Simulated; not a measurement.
# Where Te sits on Os(0001)

Te atoms on one face of an Os(0001) slab of four planes, one for every four atoms of the outermost plane. The atoms were relaxed with r²SCAN. Deeper planes are drawn paler.

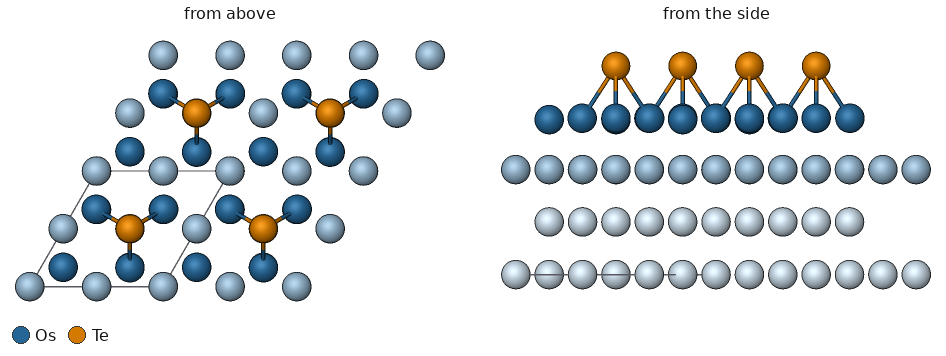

Each Te sits in a hollow between three atoms, 2.16 Å above the outermost plane of Os, with Te–Os distances of 2.68 Å. An atom of the second plane lies straight below, which makes it the hcp hollow. Whether another site would be lower in energy isn't told by this run.

Measured cost: 7.2 min on 4 threads of Arm Neoverse V1, shared host (relaxation of atoms and DOS, r2SCAN, TeOs16, 17 atoms, k-mesh 7×7×1, cutoff 500 eV).
